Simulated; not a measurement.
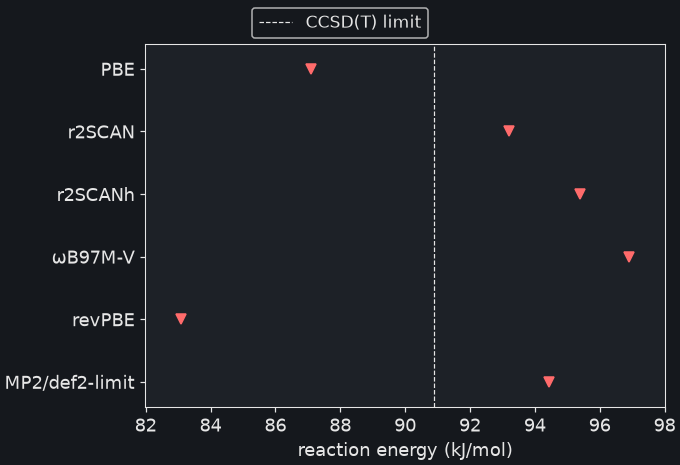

Electronic reaction energy of C₂H₇InO₂S (C[O][In]([SH])[O]C) + CH₅AlO (C[O][AlH2]) → C₃H₉InO₃ (C[O][In]([O]C)[O]C) + AlH₃S ([AlH2][SH]) (SMILES in brackets) at several levels (functionals in def2-TZVPP unless a basis is named), isolated molecules at PBE0-D4 triple-zeta geometries, minima by their frequencies, no zero-point or thermal terms. The line is frozen-core CCSD(T) at the basis limit (MP2 extrapolated from triple and quadruple zeta, plus CCSD(T) less MP2 in a smaller set). No dispersion term is added to PBE, r2SCAN, r2SCANh and revPBE. Core potentials past Kr.

> What range do the values span, the line included?

From 83.1 kJ/mol (revPBE) to 96.9 kJ/mol (ωB97M-V).

> What do zero-point energy and temperature add?

Zero-point change −1.7 kJ/mol; at 298.15 K and 1 bar the CCSD(T) limit plus thermal terms gives an enthalpy of reaction of 89.6 and a free energy of 89.7 kJ/mol (harmonic PBE0-D4 modes, ideal gas).

Caveats: outer-core shells are correlated without core-valence functions, which makes the correlated values less sure; spin-orbit coupling is left out, and with In it can shift these values; one conformer of each flexible molecule.
